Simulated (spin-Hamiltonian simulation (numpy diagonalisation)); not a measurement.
# EPR spectrum of a phosphorus-centred radical

The curve is the simulated first-derivative EPR signal of a phosphorus-centred radical in a powder at 9.3 GHz. The parameters are chosen ones, not those of a real sample.

Parameters: spin S = 1/2; g = 2.0008, 2.0021 and 1.9983 along x, y and z; A⊥(³¹P) = 1932 MHz and A∥(³¹P) = 2161 MHz; line width 0.8 mT from peak to peak.

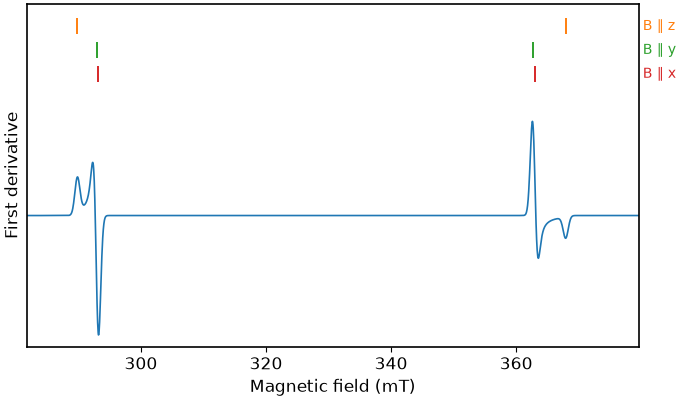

The marks above the curve show where single crystallites absorb with the field along the named axis, the nucleus included.

**Where do ³¹P atoms absorb, and why not evenly on both sides of 332 mT?** At 289.8 and 367.9 mT for a field along z. The hyperfine coupling of 2.16 GHz isn't small beside the microwave quantum of 9.3 GHz, so electron and nuclear spin don't follow the field separately.
